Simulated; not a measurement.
# Molecular dynamics of AlSiH5O2 (part 1 of 4)

AlSiH5O2, computed with RKS B3LYP/def2-SVP.

It belongs to a series of runs on one base structure; here: dynamics from the start. Figures and captions count atoms from 1; the log counts them from 0 in places.

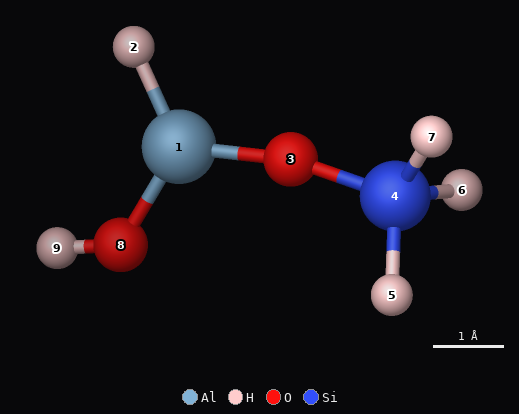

The input geometry (ball-and-stick view, seen at a tilt; atoms are numbered from 1 in the order of the input). Sticks mark near contacts.

**Input**
```yaml
crystal:
  periodic: [false, false, false]
  atoms:
    - { symbol: Al, position_ang: [-0.142292, -0.14826, 0.089166] }
    - { symbol: H, position_ang: [-0.142913, 0.624619, 1.456094] }
    - { symbol: O, position_ang: [1.307706, -0.783803, -0.515963] }
    - { symbol: Si, position_ang: [2.511274, -1.520428, -1.373336] }
    - { symbol: H, position_ang: [1.968783, -2.621202, -2.224038] }
    - { symbol: H, position_ang: [3.194779, -0.528538, -2.255596] }
    - { symbol: H, position_ang: [3.521541, -2.098213, -0.438804] }
    - { symbol: O, position_ang: [-1.549327, -0.385728, -0.835464] }
    - { symbol: H, position_ang: [-2.434851, -0.086646, -0.613658] }
basis:
  gaussian: { orbitals: def2-SVP }
hamiltonian:
  xc: b3lyp
md:
  timestep: 0.5
  n_steps: 100
  ensemble: nvt_langevin
  temperature: 300.0
  initial_velocities: maxwell_boltzmann
  seed: 644112
  friction: 0.02
```

Command:
```bash
dft run input.yaml --threads 1 --pin off --max-ram 2048MiB --backend cpu --events-out ev --progress --plain --runs-dir out
```

**The program's output**
```
Engine: dft, aarch64-unknown-linux-gnu
Functional definition: B3LYP
  parameter a0 = 0.2
  parameter ax = 0.72
  parameter ac = 0.81
  exchange = (1 - a0 - ax)*slater_x + ax*b88_x + a0*exact_x
  correlation = (1 - ac)*vwn_rpa_c + ac*lyp_c
890 factors; integrals over basis functions are off by at most 3.6e-4 eV
mean field evaluation 1: about -18637.1096 eV, gradient 7.6e1 eV
mean field evaluation 2: about -18604.3591 eV, gradient 1.5e2 eV
mean field evaluation 4: about -18647.2068 eV, gradient 2.3e0 eV
mean field evaluation 8: about -18647.2182 eV, gradient 1.4e-1 eV
mean field -18647.21824087 eV, -685.2726308136 hartree, gradient 2.4e-5 eV, S^2 0.000000; 0 other end points of the search recorded, 0 dependent functions left out
the calculation of the forces begins
reference -18647.21852444 eV, -685.2726412346 hartree; 24, 24 occupied and 65, 65 virtual orbitals, 890 factors
md step     0: t =     0.00 fs  T =   266.7 K  F+E_penalty+E_count = -18647.21824087 eV  E_kin = 0.310224 eV  (24 SCF iters)
these checks for a lower state are left out or cut short: starts, cluster_reference, orbital_swaps, neighbouring_geometries, increment
890 factors; integrals over basis functions are off by at most 3.6e-4 eV
mean field evaluation 16: about -18647.2108 eV, gradient 1.0e0 eV
mean field -18647.21207518 eV, -685.2724042284 hartree, gradient 2.7e-5 eV, S^2 0.000000; 0 other end points of the search recorded, 0 dependent functions left out
the calculation of the forces begins
reference -18647.21235853 eV, -685.2724146413 hartree; 24, 24 occupied and 65, 65 virtual orbitals, 890 factors
md step     1: t =     0.50 fs  T =   241.5 K  F+E_penalty+E_count = -18647.21207518 eV  E_kin = 0.280992 eV  (23 SCF iters)
[... from here on the SCF iterations and repeated set-up lines of each step are left out, up to the last step ...]
md step     2: t =     1.00 fs  T =   225.7 K  F+E_penalty+E_count = -18647.19851039 eV  E_kin = 0.262520 eV  (23 SCF iters)
md step     3: t =     1.50 fs  T =   218.1 K  F+E_penalty+E_count = -18647.18413908 eV  E_kin = 0.253772 eV  (23 SCF iters)
md step     4: t =     2.00 fs  T =   209.4 K  F+E_penalty+E_count = -18647.17288750 eV  E_kin = 0.243660 eV  (23 SCF iters)
md step     5: t =     2.50 fs  T =   202.4 K  F+E_penalty+E_count = -18647.16878347 eV  E_kin = 0.235518 eV  (23 SCF iters)
md step     6: t =     3.00 fs  T =   201.2 K  F+E_penalty+E_count = -18647.16964259 eV  E_kin = 0.234048 eV  (24 SCF iters)
md step     7: t =     3.50 fs  T =   218.5 K  F+E_penalty+E_count = -18647.17103696 eV  E_kin = 0.254146 eV  (24 SCF iters)
md step     8: t =     4.00 fs  T =   204.5 K  F+E_penalty+E_count = -18647.16995680 eV  E_kin = 0.237935 eV  (24 SCF iters)
md step     9: t =     4.50 fs  T =   206.9 K  F+E_penalty+E_count = -18647.16453570 eV  E_kin = 0.240666 eV  (24 SCF iters)
md step    10: t =     5.00 fs  T =   181.5 K  F+E_penalty+E_count = -18647.15719804 eV  E_kin = 0.211150 eV  (24 SCF iters)
md step    11: t =     5.50 fs  T =   181.2 K  F+E_penalty+E_count = -18647.15175595 eV  E_kin = 0.210754 eV  (24 SCF iters)
md step    12: t =     6.00 fs  T =   186.3 K  F+E_penalty+E_count = -18647.14856502 eV  E_kin = 0.216738 eV  (24 SCF iters)
md step    13: t =     6.50 fs  T =   178.8 K  F+E_penalty+E_count = -18647.14721989 eV  E_kin = 0.208007 eV  (24 SCF iters)
md step    14: t =     7.00 fs  T =   168.9 K  F+E_penalty+E_count = -18647.14876451 eV  E_kin = 0.196493 eV  (24 SCF iters)
md step    15: t =     7.50 fs  T =   187.5 K  F+E_penalty+E_count = -18647.15567769 eV  E_kin = 0.218070 eV  (24 SCF iters)
md step    16: t =     8.00 fs  T =   179.8 K  F+E_penalty+E_count = -18647.16379878 eV  E_kin = 0.209176 eV  (24 SCF iters)
md step    17: t =     8.50 fs  T =   185.6 K  F+E_penalty+E_count = -18647.16789080 eV  E_kin = 0.215944 eV  (24 SCF iters)
md step    18: t =     9.00 fs  T =   189.8 K  F+E_penalty+E_count = -18647.16593489 eV  E_kin = 0.220760 eV  (24 SCF iters)
md step    19: t =     9.50 fs  T =   177.5 K  F+E_penalty+E_count = -18647.15666071 eV  E_kin = 0.206486 eV  (24 SCF iters)
md step    20: t =    10.00 fs  T =   148.7 K  F+E_penalty+E_count = -18647.14689155 eV  E_kin = 0.172994 eV  (24 SCF iters)
md step    21: t =    10.50 fs  T =   165.8 K  F+E_penalty+E_count = -18647.14204880 eV  E_kin = 0.192932 eV  (24 SCF iters)
md step    22: t =    11.00 fs  T =   175.3 K  F+E_penalty+E_count = -18647.14063805 eV  E_kin = 0.203887 eV  (24 SCF iters)
md step    23: t =    11.50 fs  T =   160.0 K  F+E_penalty+E_count = -18647.14041921 eV  E_kin = 0.186088 eV  (24 SCF iters)
md step    24: t =    12.00 fs  T =   170.3 K  F+E_penalty+E_count = -18647.13894988 eV  E_kin = 0.198133 eV  (24 SCF iters)
md step    25: t =    12.50 fs  T =   159.1 K  F+E_penalty+E_count = -18647.13468848 eV  E_kin = 0.185130 eV  (24 SCF iters)
md step    26: t =    13.00 fs  T =   170.4 K  F+E_penalty+E_count = -18647.12843150 eV  E_kin = 0.198191 eV  (24 SCF iters)
md step    27: t =    13.50 fs  T =   160.5 K  F+E_penalty+E_count = -18647.12221880 eV  E_kin = 0.186729 eV  (24 SCF iters)
md step    28: t =    14.00 fs  T =   145.4 K  F+E_penalty+E_count = -18647.11722558 eV  E_kin = 0.169206 eV  (24 SCF iters)
md step    29: t =    14.50 fs  T =   143.9 K  F+E_penalty+E_count = -18647.11450460 eV  E_kin = 0.167435 eV  (24 SCF iters)
md step    30: t =    15.00 fs  T =   150.0 K  F+E_penalty+E_count = -18647.11582217 eV  E_kin = 0.174453 eV  (24 SCF iters)
md step    31: t =    15.50 fs  T =   169.7 K  F+E_penalty+E_count = -18647.11972052 eV  E_kin = 0.197447 eV  (24 SCF iters)
md step    32: t =    16.00 fs  T =   170.7 K  F+E_penalty+E_count = -18647.12335732 eV  E_kin = 0.198546 eV  (24 SCF iters)
md step    33: t =    16.50 fs  T =   170.7 K  F+E_penalty+E_count = -18647.12560154 eV  E_kin = 0.198550 eV  (24 SCF iters)
md step    34: t =    17.00 fs  T =   200.4 K  F+E_penalty+E_count = -18647.12681222 eV  E_kin = 0.233109 eV  (23 SCF iters)
md step    35: t =    17.50 fs  T =   217.8 K  F+E_penalty+E_count = -18647.12578280 eV  E_kin = 0.253429 eV  (24 SCF iters)
md step    36: t =    18.00 fs  T =   194.5 K  F+E_penalty+E_count = -18647.12117687 eV  E_kin = 0.226213 eV  (24 SCF iters)
md step    37: t =    18.50 fs  T =   179.5 K  F+E_penalty+E_count = -18647.11444629 eV  E_kin = 0.208845 eV  (24 SCF iters)
md step    38: t =    19.00 fs  T =   171.2 K  F+E_penalty+E_count = -18647.10698792 eV  E_kin = 0.199217 eV  (22 SCF iters)
md step    39: t =    19.50 fs  T =   166.3 K  F+E_penalty+E_count = -18647.10104683 eV  E_kin = 0.193415 eV  (21 SCF iters)
md step    40: t =    20.00 fs  T =   156.2 K  F+E_penalty+E_count = -18647.09683754 eV  E_kin = 0.181725 eV  (22 SCF iters)
md step    41: t =    20.50 fs  T =   172.2 K  F+E_penalty+E_count = -18647.09659182 eV  E_kin = 0.200275 eV  (25 SCF iters)
md step    42: t =    21.00 fs  T =   187.7 K  F+E_penalty+E_count = -18647.09883742 eV  E_kin = 0.218407 eV  (24 SCF iters)
md step    43: t =    21.50 fs  T =   208.9 K  F+E_penalty+E_count = -18647.10045041 eV  E_kin = 0.242988 eV  (24 SCF iters)
md step    44: t =    22.00 fs  T =   205.7 K  F+E_penalty+E_count = -18647.10083075 eV  E_kin = 0.239314 eV  (24 SCF iters)
md step    45: t =    22.50 fs  T =   213.6 K  F+E_penalty+E_count = -18647.09974784 eV  E_kin = 0.248483 eV  (24 SCF iters)
md step    46: t =    23.00 fs  T =   231.7 K  F+E_penalty+E_count = -18647.09867546 eV  E_kin = 0.269551 eV  (24 SCF iters)
md step    47: t =    23.50 fs  T =   239.0 K  F+E_penalty+E_count = -18647.09643599 eV  E_kin = 0.278010 eV  (24 SCF iters)
md step    48: t =    24.00 fs  T =   217.6 K  F+E_penalty+E_count = -18647.09344363 eV  E_kin = 0.253093 eV  (24 SCF iters)
md step    49: t =    24.50 fs  T =   228.0 K  F+E_penalty+E_count = -18647.09246207 eV  E_kin = 0.265234 eV  (23 SCF iters)
md step    50: t =    25.00 fs  T =   209.1 K  F+E_penalty+E_count = -18647.09361278 eV  E_kin = 0.243310 eV  (24 SCF iters)
md step    51: t =    25.50 fs  T =   231.3 K  F+E_penalty+E_count = -18647.09455925 eV  E_kin = 0.269051 eV  (24 SCF iters)
md step    52: t =    26.00 fs  T =   207.7 K  F+E_penalty+E_count = -18647.09256985 eV  E_kin = 0.241649 eV  (24 SCF iters)
md step    53: t =    26.50 fs  T =   221.6 K  F+E_penalty+E_count = -18647.08729432 eV  E_kin = 0.257768 eV  (24 SCF iters)
md step    54: t =    27.00 fs  T =   208.6 K  F+E_penalty+E_count = -18647.07929589 eV  E_kin = 0.242628 eV  (24 SCF iters)
md step    55: t =    27.50 fs  T =   209.6 K  F+E_penalty+E_count = -18647.07221021 eV  E_kin = 0.243801 eV  (24 SCF iters)
md step    56: t =    28.00 fs  T =   203.8 K  F+E_penalty+E_count = -18647.06807044 eV  E_kin = 0.237135 eV  (23 SCF iters)
md step    57: t =    28.50 fs  T =   219.7 K  F+E_penalty+E_count = -18647.06908036 eV  E_kin = 0.255614 eV  (23 SCF iters)
md step    58: t =    29.00 fs  T =   229.1 K  F+E_penalty+E_count = -18647.07448628 eV  E_kin = 0.266561 eV  (23 SCF iters)
md step    59: t =    29.50 fs  T =   236.2 K  F+E_penalty+E_count = -18647.08455184 eV  E_kin = 0.274758 eV  (24 SCF iters)
md step    60: t =    30.00 fs  T =   221.7 K  F+E_penalty+E_count = -18647.09538721 eV  E_kin = 0.257870 eV  (23 SCF iters)
md step    61: t =    30.50 fs  T =   215.1 K  F+E_penalty+E_count = -18647.10305273 eV  E_kin = 0.250249 eV  (24 SCF iters)
md step    62: t =    31.00 fs  T =   205.9 K  F+E_penalty+E_count = -18647.10724996 eV  E_kin = 0.239493 eV  (24 SCF iters)
md step    63: t =    31.50 fs  T =   215.8 K  F+E_penalty+E_count = -18647.10762357 eV  E_kin = 0.250992 eV  (25 SCF iters)
md step    64: t =    32.00 fs  T =   200.5 K  F+E_penalty+E_count = -18647.10564735 eV  E_kin = 0.233280 eV  (24 SCF iters)
md step    65: t =    32.50 fs  T =   196.0 K  F+E_penalty+E_count = -18647.10365977 eV  E_kin = 0.228043 eV  (24 SCF iters)
md step    66: t =    33.00 fs  T =   197.8 K  F+E_penalty+E_count = -18647.10268417 eV  E_kin = 0.230102 eV  (24 SCF iters)
md step    67: t =    33.50 fs  T =   208.3 K  F+E_penalty+E_count = -18647.10224963 eV  E_kin = 0.242325 eV  (24 SCF iters)
md step    68: t =    34.00 fs  T =   195.0 K  F+E_penalty+E_count = -18647.10277265 eV  E_kin = 0.226900 eV  (24 SCF iters)
md step    69: t =    34.50 fs  T =   217.8 K  F+E_penalty+E_count = -18647.10613735 eV  E_kin = 0.253357 eV  (24 SCF iters)
md step    70: t =    35.00 fs  T =   212.9 K  F+E_penalty+E_count = -18647.11017249 eV  E_kin = 0.247664 eV  (24 SCF iters)
md step    71: t =    35.50 fs  T =   220.9 K  F+E_penalty+E_count = -18647.11299369 eV  E_kin = 0.256928 eV  (24 SCF iters)
md step    72: t =    36.00 fs  T =   221.4 K  F+E_penalty+E_count = -18647.11410062 eV  E_kin = 0.257510 eV  (24 SCF iters)
md step    73: t =    36.50 fs  T =   233.8 K  F+E_penalty+E_count = -18647.11202819 eV  E_kin = 0.271968 eV  (23 SCF iters)
md step    74: t =    37.00 fs  T =   230.2 K  F+E_penalty+E_count = -18647.10893339 eV  E_kin = 0.267815 eV  (23 SCF iters)
md step    75: t =    37.50 fs  T =   245.5 K  F+E_penalty+E_count = -18647.10922823 eV  E_kin = 0.285589 eV  (22 SCF iters)
md step    76: t =    38.00 fs  T =   261.3 K  F+E_penalty+E_count = -18647.11266522 eV  E_kin = 0.303925 eV  (23 SCF iters)
md step    77: t =    38.50 fs  T =   281.0 K  F+E_penalty+E_count = -18647.11629447 eV  E_kin = 0.326865 eV  (23 SCF iters)
md step    78: t =    39.00 fs  T =   271.3 K  F+E_penalty+E_count = -18647.11626766 eV  E_kin = 0.315568 eV  (23 SCF iters)
md step    79: t =    39.50 fs  T =   255.8 K  F+E_penalty+E_count = -18647.11357633 eV  E_kin = 0.297558 eV  (23 SCF iters)
md step    80: t =    40.00 fs  T =   247.8 K  F+E_penalty+E_count = -18647.11234591 eV  E_kin = 0.288303 eV  (24 SCF iters)
md step    81: t =    40.50 fs  T =   259.9 K  F+E_penalty+E_count = -18647.11251402 eV  E_kin = 0.302310 eV  (24 SCF iters)
md step    82: t =    41.00 fs  T =   261.8 K  F+E_penalty+E_count = -18647.11485205 eV  E_kin = 0.304614 eV  (24 SCF iters)
md step    83: t =    41.50 fs  T =   265.2 K  F+E_penalty+E_count = -18647.11995497 eV  E_kin = 0.308534 eV  (23 SCF iters)
md step    84: t =    42.00 fs  T =   288.7 K  F+E_penalty+E_count = -18647.12512755 eV  E_kin = 0.335912 eV  (23 SCF iters)
md step    85: t =    42.50 fs  T =   288.0 K  F+E_penalty+E_count = -18647.12905217 eV  E_kin = 0.335079 eV  (24 SCF iters)
md step    86: t =    43.00 fs  T =   298.6 K  F+E_penalty+E_count = -18647.12775072 eV  E_kin = 0.347320 eV  (23 SCF iters)
md step    87: t =    43.50 fs  T =   275.9 K  F+E_penalty+E_count = -18647.12093819 eV  E_kin = 0.320966 eV  (23 SCF iters)
md step    88: t =    44.00 fs  T =   293.9 K  F+E_penalty+E_count = -18647.11184745 eV  E_kin = 0.341906 eV  (23 SCF iters)
md step    89: t =    44.50 fs  T =   284.4 K  F+E_penalty+E_count = -18647.10273205 eV  E_kin = 0.330836 eV  (23 SCF iters)
md step    90: t =    45.00 fs  T =   282.4 K  F+E_penalty+E_count = -18647.09566172 eV  E_kin = 0.328571 eV  (23 SCF iters)
md step    91: t =    45.50 fs  T =   283.2 K  F+E_penalty+E_count = -18647.09156077 eV  E_kin = 0.329486 eV  (23 SCF iters)
md step    92: t =    46.00 fs  T =   291.4 K  F+E_penalty+E_count = -18647.09100397 eV  E_kin = 0.338940 eV  (23 SCF iters)
md step    93: t =    46.50 fs  T =   275.7 K  F+E_penalty+E_count = -18647.09113689 eV  E_kin = 0.320765 eV  (24 SCF iters)
md step    94: t =    47.00 fs  T =   267.4 K  F+E_penalty+E_count = -18647.08868305 eV  E_kin = 0.311112 eV  (24 SCF iters)
md step    95: t =    47.50 fs  T =   272.5 K  F+E_penalty+E_count = -18647.08309772 eV  E_kin = 0.316954 eV  (24 SCF iters)
md step    96: t =    48.00 fs  T =   262.3 K  F+E_penalty+E_count = -18647.07314444 eV  E_kin = 0.305125 eV  (24 SCF iters)
md step    97: t =    48.50 fs  T =   259.8 K  F+E_penalty+E_count = -18647.06045623 eV  E_kin = 0.302242 eV  (24 SCF iters)
md step    98: t =    49.00 fs  T =   257.4 K  F+E_penalty+E_count = -18647.04756184 eV  E_kin = 0.299426 eV  (24 SCF iters)
md step    99: t =    49.50 fs  T =   227.3 K  F+E_penalty+E_count = -18647.03863774 eV  E_kin = 0.264378 eV  (22 SCF iters)
these checks for a lower state are left out or cut short: starts, cluster_reference, orbital_swaps, neighbouring_geometries, increment
890 factors; integrals over basis functions are off by at most 4.3e-4 eV
mean field -18647.03452256 eV, -685.2658792903 hartree, gradient 2.2e-5 eV, S^2 0.000000; 0 other end points of the search recorded, 0 dependent functions left out
the calculation of the forces begins
reference -18647.03480628 eV, -685.2658897166 hartree; 24, 24 occupied and 65, 65 virtual orbitals, 890 factors
890 factors; integrals over basis functions are off by at most 4.3e-4 eV
mean field -18647.03452256 eV, -685.2658792903 hartree, gradient 2.2e-5 eV, S^2 0.000000; 1 other end points of the search recorded, 0 dependent functions left out
the calculation of the forces begins
reference -18647.03480628 eV, -685.2658897166 hartree; 24, 24 occupied and 65, 65 virtual orbitals, 890 factors
md step   100: t =    50.00 fs  T =   230.7 K  F+E_penalty+E_count = -18647.03452256 eV  E_kin = 0.268356 eV  (24 SCF iters)
```

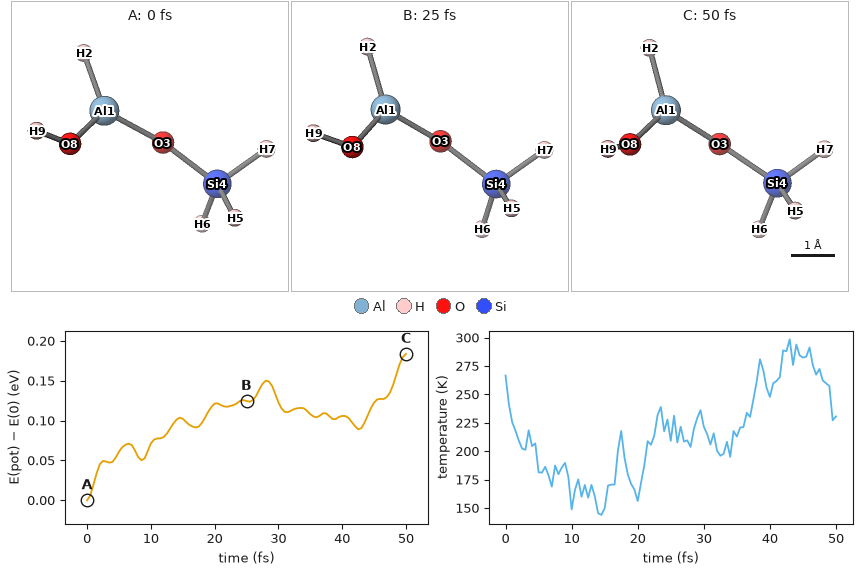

Frames of the molecular dynamics (ball-and-stick, seen at a tilt) above the curves, on which the letters mark them. The trajectory kept here has 101 frames over 50 fs. The temperature starts at 267 K, ranges from 144 to 299 K and averages 242 K over the second half. The potential energy ends 0.184 eV above its first value. After an unweighted best fit of the last frame on the first, the root-mean-square displacement is 0.23 Å, and H9 has moved furthest (0.38 Å).

```
Total energy: -18647.03480628 eV, -685.2658897166 hartree
Atom 0 at    -0.197867    -0.374378     0.246531 Å, force    -0.958520    -0.091134    -0.013598 eV/Å
Atom 1 at    -0.412701    -0.180426     1.767923 Å, force     0.216085     0.116157     0.323072 eV/Å
Atom 2 at     1.283854    -0.698775    -0.462773 Å, force     0.715573    -0.534957    -0.141515 eV/Å
Atom 3 at     2.448845    -1.411419    -1.410809 Å, force     0.182249     1.542109     0.143121 eV/Å
Atom 4 at     1.879044    -2.395461    -2.326436 Å, force    -0.206965    -0.553101    -0.250307 eV/Å
Atom 5 at     2.998827    -0.268919    -2.247524 Å, force     0.097811    -0.477457     0.145027 eV/Å
Atom 6 at     3.544211    -1.998934    -0.575730 Å, force    -0.141584    -0.049890    -0.077708 eV/Å
Atom 7 at    -1.558125    -0.357322    -0.733307 Å, force    -1.257362    -0.172787    -0.575102 eV/Å
Atom 8 at    -2.500533    -0.470302    -0.973614 Å, force     1.352712     0.221060     0.447009 eV/Å
Dipole moment:    -0.265439    -0.094828    -0.024162 e Å
```

**Trajectory as extended XYZ (Å, eV, eV/Å), 80 of the 101 frames kept, from step=0 to step=100**
```
9
Properties=species:S:1:pos:R:3:forces:R:3 step=0 time_fs=0.0 energy=-18647.21824 temperature=266.7
Al   -0.1423   -0.1483    0.0892    0.0033  -0.0003  -0.0009
H    -0.1429    0.6246    1.4561    0.0007  -0.0002   0.0009
O     1.3077   -0.7838   -0.5160   -0.0069  -0.0102  -0.0085
Si    2.5113   -1.5204   -1.3733    0.0002   0.0180   0.0070
H     1.9688   -2.6212   -2.2240    0.0004   0.0007   0.0032
H     3.1948   -0.5285   -2.2556   -0.0013  -0.0029  -0.0034
H     3.5215   -2.0982   -0.4388   -0.0022  -0.0044   0.0011
O    -1.5493   -0.3857   -0.8355    0.0189  -0.0074  -0.0052
H    -2.4349   -0.0866   -0.6137   -0.0131   0.0069   0.0058
9
Properties=species:S:1:pos:R:3:forces:R:3 step=1 time_fs=0.5 energy=-18647.21207 temperature=241.5
Al   -0.1426   -0.1512    0.0900   -0.0088   0.1040   0.1368
H    -0.1336    0.6286    1.4669   -0.0213  -0.0846  -0.1431
O     1.3089   -0.7798   -0.5149    0.0385  -0.0674  -0.0317
Si    2.5107   -1.5199   -1.3744   -0.1006   0.1162  -0.0024
H     1.9710   -2.6190   -2.2209   -0.0438  -0.0614  -0.0398
H     3.1845   -0.5286   -2.2586    0.0366   0.0379  -0.0426
H     3.5220   -2.0941   -0.4511    0.0832  -0.0493   0.0985
O    -1.5497   -0.3866   -0.8354    0.6336  -0.2030  -0.1210
H    -2.4233   -0.0815   -0.6249   -0.6174   0.2076   0.1454
```

The B3LYP/def2-SVP dynamics run behind this (9 atoms in its input) took 4.1 min of wall time on one thread of Arm Neoverse V2, with a peak memory of 0.17 GiB. The host was shared with other jobs. The program was a development build.
